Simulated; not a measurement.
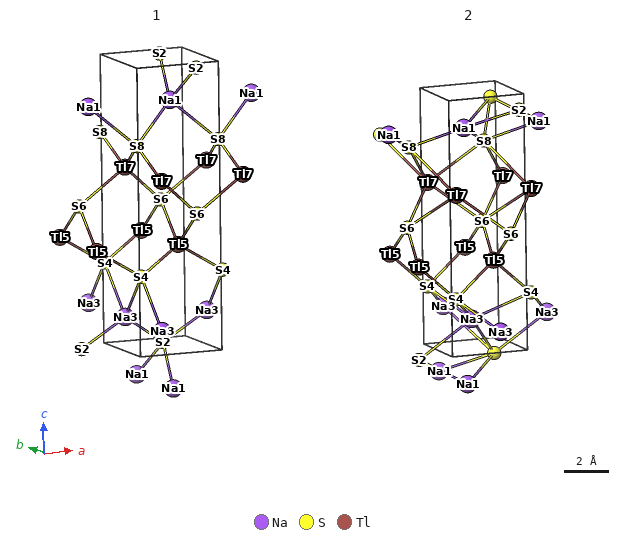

Two geometries of solid NaTlS$_{2}$ (a generated structure, set up in P1), drawn at one scale. One is the start of a relaxation, the other its converged end. Style: ball-and-stick. Shown: the cell of the calculation, slightly off an axis.

Computed with an electronic-structure code, DFT, PBEsol, plane waves, PAW. Set-up: plane-wave cutoff 420 eV; k-point mesh 4 × 4 × 2; occupations fermi dirac; smearing width 0.05 eV; no spin polarisation; cell and atoms relaxed; force threshold 0.01 eV/Å; at most 120 steps.

**Which of the two is the end point?**

Structure 2 is the relaxed one. Case: shaken. The largest move relative to the cell is that of S8, 2.16 Å roughly along [−3 3 1]. By element the largest moves are S 2.16 Å, Na 1.43 Å, Tl 1.15 Å. The drawn cell changes as follows: a 4.095 → 3.952 Å (−3.5 %), b 4.165 → 4.134 Å (−0.7 %), c 13.410 → 11.940 Å (−11.0 %), α 88.2° → 90.3°, β 89.4° → 90.6°, γ 90.1° → 79.4°; the volume changes by −16.1 %. Among the contacts that change: S2–S8 4.783 → 2.121 Å, Na1–S8 5.240 → 2.827 Å, Na1–S2 4.728 → 2.782 Å, Na3–S4 5.004 → 3.076 Å. New near contacts form: Na1–S2 (4.59 → 2.80 Å), Na1–S2 (4.73 → 2.78 Å), Na1–S8 (5.24 → 2.83 Å), Na3–S4 (5.00 → 3.08 Å). Among the angles between lasting bonds that change: S2–Na1–S8 123.6° → 178.6°, S2–Na3–S4 116.1° → 160.5°, Na1–S8–Tl7 115.1° → 158.4°. The space group stays P1 (No. 1). Over 35 accepted moves (38 points after the start) the energy falls by 466 meV per atom. The largest force component goes from 7.8 to 0.0052 eV/Å. The pressure goes from 6.30 to −0.02 GPa. The line search rejected the trial steps at points 8, 16 of the run, counted from 0. The SCF was repeated once at an unchanged geometry on a basis and grid sized afresh for the cell, which shifted the energy by 0.2 meV per atom at most.

Run time: the PBEsol relaxation behind this (8 atoms in its input) took 3.9 min of wall time on 4 threads of AMD EPYC (Zen 3), with a peak memory of 0.64 GiB. The command was `dft run input.yaml --threads 4 --pin off --max-ram 4608MiB --backend cpu --events-out ev --progress --plain --runs-dir out`. The host was shared, and the program was a development build.
